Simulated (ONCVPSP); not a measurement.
# Cl: generating and testing an ONCV potential

Task: generate the file, and judge it by its errors in other configurations, its logarithmic derivatives, its ghosts and its cutoff.

The numbers are computed with ONCVPSP 4.0.1.1 (patched build) (LDA (Perdew-Wang 92), scalar-relativistic, spin-unpolarised reference atom).

### Step 1. The atom and the settings

Typed settings, in words:

```json
{
 "element": "chlorine (Cl, Z = 17)",
 "type": "optimised norm-conserving Vanderbilt (ONCV)",
 "frozen core": "[Ne]",
 "valence charge": "7",
 "reference configuration": "3s2 3p5",
 "partial waves": "3s: rc 1.20 bohr, ncon 4, nbas 9, qcut 5.9 1/bohr, 3 projectors, debl 1.8 Ha; 3p: rc 1.45 bohr, ncon 4, nbas 7, qcut 5.9 1/bohr, 2 projectors, debl 1.2 Ha; d scattering state at 0.03 Ha: rc 1.55 bohr, ncon 4, nbas 8, qcut 6.6 1/bohr, 2 projectors, debl 1 Ha",
 "local potential": "polynomial inside 1.10 bohr (lpopt 1, dvloc0 2 Ha)",
 "core correction": "Teter function, fcfact 3, rcfact 1.25"
}
```

An earlier all-electron run gives the scale for the radii.

All-electron outer shells of the reference configuration (LDA (PZ), scalar-relativistic, ld1.x):

```
shell  level (eV)  outermost node (bohr)  outermost maximum (bohr)
   2s     -251.73                   0.12                      0.36
   2p     -191.63                      –                      0.30
   3s      -20.69                   0.56                      1.27
   3p       -8.70                   0.53                      1.43
```

### Step 2. Generating the potential

File Cl.dat:

```
# ATOM AND REFERENCE CONFIGURATION
# atsym  z   nc   nv     iexc    psfile
  Cl 17.00    3    2  -001012      upf
#
#   n    l    f
    1    0    2.00
    2    0    2.00
    2    1    6.00
    3    0    2.00
    3    1    5.00
#
# PSEUDOPOTENTIAL AND OPTIMIZATION
# lmax
    2
#
#   l,   rc,      ep,       ncon, nbas, qcut
    0    1.20    0.00    4    9    5.90
    1    1.45    0.00    4    7    5.90
    2    1.55    0.03    4    8    6.60
#
# LOCAL POTENTIAL
# lloc, lpopt,  rc(5),   dvloc0
    4    1    1.10    2.00
#
# VANDERBILT-KLEINMAN-BYLANDER PROJECTORs
# l, nproj, debl
    0    3    1.80
    1    2    1.20
    2    2    1.00
#
# MODEL CORE CHARGE
# icmod, fcfact, rcfact
    3    3.00    1.25
#
# LOG DERIVATIVE ANALYSIS
# epsh1, epsh2, depsh
   -2.00    5.00    0.02
#
# OUTPUT GRID
# rlmax, drl
    6.00    0.01
#
# TEST CONFIGURATIONS
# ncnf
    4
# nvcnf
#   n    l    f
    2
    3    0    2.00
    3    1    4.00
#
    2
    3    0    2.00
    3    1    3.00
#
    2
    3    0    2.00
    3    1    2.00
#
    2
    3    0    1.00
    3    1    5.00
#
```

On the command line:

```bash
$ oncvpsp.x < Cl.dat > Cl.out
```

The output, Cl.out (without the consistency checks and plot data):

```text
ONCVPSP  (Optimized Norm-Conservinng Vanderbilt PSeudopotential)
scalar-relativistic version 4.0.1.1, modified

#   n    l    f        energy (Ha)
    1    0    2.00    -1.0076402E+02
    2    0    2.00    -9.2505545E+00
    2    1    6.00    -7.0420529E+00
    3    0    2.00    -7.6043264E-01
    3    1    5.00    -3.1977735E-01

Reference configufation results
  iterations    21
  all-electron total energy (Ha)   -4.60117130D+02

Begin loop to  construct optimized pseudo wave functions
and semi-local pseudopoentials for all angular momenta

   Wellstate for l =  0  n =  4
     eigenvalue =   1.0396
     asymptotic potential =   1.5396
     half-point radius =  2.6912

   Wellstate for l =  0  n =  5
     eigenvalue =   2.8396
     asymptotic potential =   3.3396
     half-point radius =  2.9722

Calculating optimized projector #   1

 for l=   0

    Fraction of norm inside rc  0.304548
    Optimizing pswf for qcut=   5.89 a_B^-1,  ecut=  17.34 Ha
    Residual kinetic energy error=  4.16D-04 Ha

    Energy error per electron        Cutoff
         Ha          eV             Ha
         0.01000     0.27211       11.53
         0.00100     0.02721       15.79
         0.00010     0.00272       29.05
         0.00001     0.00027       81.83

Calculating optimized projector #   2

 for l=   0

    Fraction of norm inside rc  0.124300
    Optimizing pswf for qcut=   5.89 a_B^-1,  ecut=  17.34 Ha
    Residual kinetic energy error=  1.30D-03 Ha

    Energy error per electron        Cutoff
         Ha          eV             Ha
         0.01000     0.27211       11.40
         0.00100     0.02721       26.18
         0.00010     0.00272      190.11
         0.00001     0.00027      221.95

Calculating optimized projector #   3

 for l=   0

    Fraction of norm inside rc  0.078111
    Optimizing pswf for qcut=   5.89 a_B^-1,  ecut=  17.34 Ha
    Residual kinetic energy error=  1.68D-03 Ha

    Energy error per electron        Cutoff
         Ha          eV             Ha
         0.01000     0.27211       12.96
         0.00100     0.02721       41.41
         0.00010     0.00272      253.19
         0.00001     0.00027      287.46

   Wellstate for l =  1  n =  4
     eigenvalue =   0.8802
     asymptotic potential =   1.3802
     half-point radius =  3.3843

Calculating optimized projector #   1

 for l=   1

    Fraction of norm inside rc  0.356195
    Optimizing pswf for qcut=   5.90 a_B^-1,  ecut=  17.40 Ha
    Residual kinetic energy error=  1.56D-04 Ha

    Energy error per electron        Cutoff
         Ha          eV             Ha
         0.01000     0.27211        5.37
         0.00100     0.02721        7.92
         0.00010     0.00272       19.75
         0.00001     0.00027       60.68

Calculating optimized projector #   2

 for l=   1

    Fraction of norm inside rc  0.165915
    Optimizing pswf for qcut=   5.90 a_B^-1,  ecut=  17.40 Ha
    Residual kinetic energy error=  1.71D-04 Ha

    Energy error per electron        Cutoff
         Ha          eV             Ha
         0.01000     0.27211        5.78
         0.00100     0.02721        8.16
         0.00010     0.00272       25.91
         0.00001     0.00027       88.35

   Wellstate for l =  2  n =  3
     eigenvalue =   0.0300
     asymptotic potential =   0.5300
     half-point radius = 60.5781

   Wellstate for l =  2  n =  4
     eigenvalue =   1.0300
     asymptotic potential =   1.5300
     half-point radius =  4.0835

Calculating optimized projector #   1

 for l=   2

    Fraction of norm inside rc  0.000151
    Optimizing pswf for qcut=   6.60 a_B^-1,  ecut=  21.79 Ha
    Residual kinetic energy error=  5.59D-07 Ha

    Energy error per electron        Cutoff
         Ha          eV             Ha
         0.01000     0.27211        0.01
         0.00100     0.02721        0.22
         0.00010     0.00272        5.14
         0.00001     0.00027       12.76

Calculating optimized projector #   2

 for l=   2

    Fraction of norm inside rc  0.236545
    Optimizing pswf for qcut=   6.60 a_B^-1,  ecut=  21.79 Ha
    Residual kinetic energy error=  1.76D-03 Ha

    Energy error per electron        Cutoff
         Ha          eV             Ha
         0.01000     0.27211       17.50
         0.00100     0.02721       23.18
         0.00010     0.00272       42.01
         0.00001     0.00027       88.50

Construct Vanderbilt / Kleinmman-Bylander projectors

B matrix Hermiticity error, ll=   0
   1   2    1.3413E-04
   1   3   -2.5090E-04
   2   3    9.4727E-05

  Orthonormal projector coefficients -1.0558E+02  9.6932E+00  2.1542E+00

B matrix Hermiticity error, ll=   1
   1   2    7.2756E-05

  Orthonormal projector coefficients  2.8921E+00  7.3900E-01

B matrix Hermiticity error, ll=   2
   1   2    8.6451E-07

  Orthonormal projector coefficients -5.2178E+00 -1.5607E+00

Model core correction analysis
  based on d2Exc/dn_idn_j

d2excae - all-electron derivatives

   -3.321812D-02   -2.801465D-02
   -2.801527D-02   -2.604452D-02

d2excps - pseudofunction derivatives with no core correction

   -3.763468D-02   -3.114281D-02
   -3.114389D-02   -2.818102D-02

rms 2nd derivative error    3.303188E-03

rmatch, rhocmatch    0.8246    3.1432

Teter function model core charge with specified parameters

d2excps - pseudofunction derivatives with core correction

   -3.563877D-02   -2.974618D-02
   -2.974697D-02   -2.719930D-02

rms 2nd derivative error    1.815905E-03

Pseudoatom total energy  -14.973278

Diagnostic tests using Vanderbilt-Kleinman-Bylander pseudopotentials
  1 or more projectors used as specified by nproj input data

   l    rcore       rmatch      e in        delta e   norm test  slope test

   0   1.2020897   1.2385877  -0.7604326  -0.0000067   1.0000486   0.9999501
   0   1.2020897   1.2385877   1.0395674   0.0000153   1.0002217   1.0002217
   0   1.2020897   1.2385877   2.8395674   0.0000122   1.0003075   1.0003075

   1   1.4557012   1.4998995  -0.3197774  -0.0000016   1.0000382   1.0000881
   1   1.4557012   1.4998995   0.8802227   0.0000041   1.0001474   1.0001474

   2   1.5547123   1.6019167   0.0300000   0.0000059   1.0000508   1.0000508
   2   1.5547123   1.6019167   1.0300000   0.0000058   1.0000995   1.0000995

 Testing for bound ghosts
   n   l    E NL Schr. Eq   E Basis Diag.   E Cutoff

       0                       -7.955709    308.21  WARNING - GHOST(-)
   1   0       -0.760439       -0.743653    308.21

   2   1       -0.319779       -0.304876    104.24

 Testing for highly-localized positive-energy ghosts
       l    <radius>/rc     E Basis Diag.   E Cutoff

       0        0.935238      114.876690    308.21  WARNING - GHOST(+)

       0        0.498551      156.294194    308.21  WARNING - GHOST(+)

Test configuration 0

   n   l     f        eae           eps        diff
   1   0  2.0000 -100.76402310
   2   0  2.0000   -9.25055455
   2   1  6.0000   -7.04205294
   3   0  2.0000   -0.76043264   -0.76043932   -6.69D-06
   3   1  5.0000   -0.31977735   -0.31977890   -1.55D-06

    Total energies and differences
      AE_ref= -4.60117130D+02  AE_tst= -4.60117130D+02  dif=  0.00D+00
      PS_ref= -1.49732784D+01  PS_tst= -1.49732784D+01  dif=  3.55D-15
      PSP excitation error= -3.55D-15

Test configuration 1

   n   l     f        eae           eps        diff
   1   0  2.0000 -101.24470841
   2   0  2.0000   -9.72090629
   2   1  6.0000   -7.51365095
   3   0  2.0000   -1.17825660   -1.17799120    2.65D-04
   3   1  4.0000   -0.71696583   -0.71674312    2.23D-04

    Total energies and differences
      AE_ref= -4.60117130D+02  AE_tst= -4.59603778D+02  dif=  5.13D-01
      PS_ref= -1.49732784D+01  PS_tst= -1.44599581D+01  dif=  5.13D-01
      PSP excitation error=  3.19D-05

Test configuration 2

   n   l     f        eae           eps        diff
   1   0  2.0000 -101.81734296
   2   0  2.0000  -10.27348104
   2   1  6.0000   -8.06855908
   3   0  2.0000   -1.64897966   -1.64778969    1.19D-03
   3   1  3.0000   -1.16732224   -1.16624744    1.07D-03

    Total energies and differences
      AE_ref= -4.60117130D+02  AE_tst= -4.58665684D+02  dif=  1.45D+00
      PS_ref= -1.49732784D+01  PS_tst= -1.35223667D+01  dif=  1.45D+00
      PSP excitation error=  5.34D-04

Test configuration 3

   n   l     f        eae           eps        diff
   1   0  2.0000 -102.47353761
   2   0  2.0000  -10.89837443
   2   1  6.0000   -8.69703485
   3   0  2.0000   -2.16254573   -2.15925170    3.29D-03
   3   1  2.0000   -1.66166094   -1.65855429    3.11D-03

    Total energies and differences
      AE_ref= -4.60117130D+02  AE_tst= -4.57254675D+02  dif=  2.86D+00
      PS_ref= -1.49732784D+01  PS_tst= -1.21132210D+01  dif=  2.86D+00
      PSP excitation error=  2.40D-03

Test configuration 4

   n   l     f        eae           eps        diff
   1   0  2.0000 -101.29029037
   2   0  2.0000   -9.76737240
   2   1  6.0000   -7.55906431
   3   0  1.0000   -1.20164671   -1.20116457    4.82D-04
   3   1  5.0000   -0.73714770   -0.73685564    2.92D-04

    Total energies and differences
      AE_ref= -4.60117130D+02  AE_tst= -4.59140872D+02  dif=  9.76D-01
      PS_ref= -1.49732784D+01  PS_tst= -1.39971625D+01  dif=  9.76D-01
      PSP excitation error=  1.42D-04
```

Run time: 3.6 s. Hardware: 1 thread of Neoverse-V2, shared host.

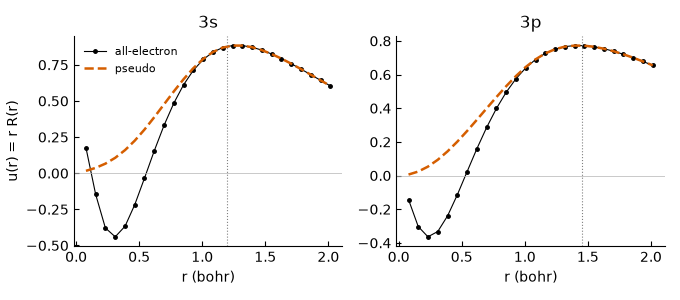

Bound waves of the atom and their pseudo partners (3s, 3p), with the matching radii dotted. The curves join 26 sampled radii.

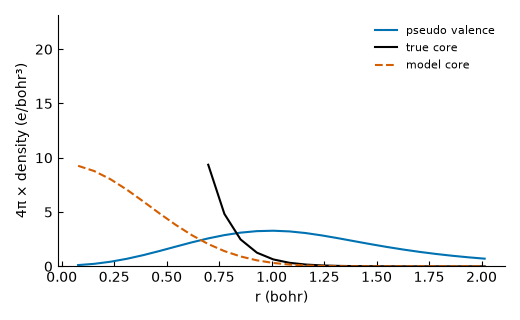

Valence density, true core and model core. The true core is left out near the nucleus, where the program caps it.

### Step 3. The configuration tests of the same run

Energies count from the reference configuration 3s2 3p5; the error is all-electron less pseudo.

```csv
valence configuration,charge,ΔE all-electron (eV),error AE − PS (meV)
3s2 3p4,+1,13.969,+0.9
3s2 3p3,+2,39.496,+15
3s2 3p2,+3,77.891,+65
3s1 3p5,+1,26.565,+3.9
```

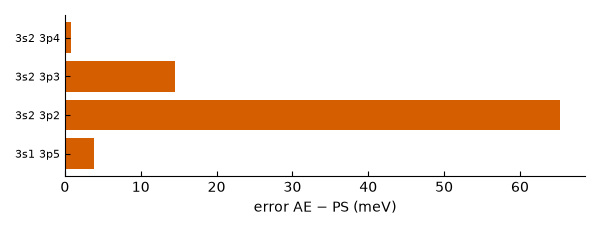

Error of the potential in each test configuration.

### Step 4. Logarithmic derivatives

Taken from the files of the generation run. The phase is arctan(r·R′/R) of the radial function R, unwrapped, with energies in Ha. A pole is an energy at which the radial function vanishes at the test radius. The pseudo phase is shifted by a multiple of π to meet the all-electron one at the reference energy. Levels narrower than the energy grid can be missing from the poles. The last column is the largest difference on the grid between −0.5 and +0.5 Ha.

```tsv
channel	radius (bohr)	reference (Ha)	poles AE	poles PS	window around the reference with phases within 0.05 rad (Ha)	largest difference near zero (rad)
s	1.22	-0.76	4.65	4.65	the whole range	0.000
p	1.47	-0.32	2.38	2.38	the whole range	0.000
d	1.57	0.03	2.29	2.29	the whole range	0.000
```

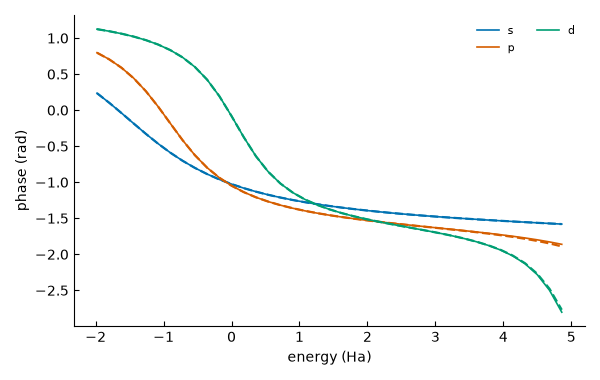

Phases by channel: all-electron solid, pseudo dashed.

### Step 5. Plane-wave cutoff and ghosts

From the same output: the cutoffs (Ha) at which the residual kinetic energy of the hardest occupied pseudo-wave falls to 1 and 0.1 mHa per electron are 16 Ha and 29 Ha.

The program's own ghost test: GHOST(-) flagged for s at -216.5 eV; GHOST(+) flagged for s at 3126.0 eV, s at 4253.0 eV.

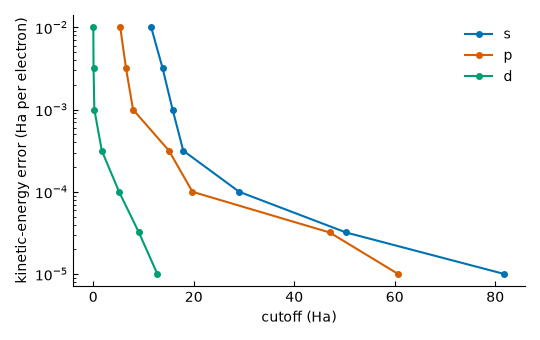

Convergence profile of the first projector's wave in each channel.

### Step 6. What came out

```
                                                quantity                       value
  cutoffs for 1 and 0.1 mHa per electron, occupied waves             16 Ha and 29 Ha
                                            bound ghosts             s at -216.49 eV
                                          GHOST(+) flags  s at 3126 eV, s at 4253 eV
                            largest test error (AE − PS)        +65 meV, for 3s2 3p2
largest phase difference near zero energy, channels read                   0.000 rad
 rms error of d²Exc/dn², without and with the model core           3.30 and 1.82 mHa
```

**Reading.** It has a bound ghost (s), a state that the atom doesn't have, and that rules the file out. By total energies transferability is fair: the largest error is 65 meV on 77.9 eV, for 3s2 3p2. That test lies far up in energy; among those under 40 eV, nearer to bonding, the largest error is 15 meV. By its cutoff, 16 Ha for the looser tolerance, it is soft on the atom. At the looser tolerance the 3s wave is the slowest; 3p needs 8 Ha. Near zero energy the phases of the channels with partial waves agree within 0.001 rad. The program also flags highly localised states, GHOST(+) (s). These are tests on the free atom; a crystal test is still owed.
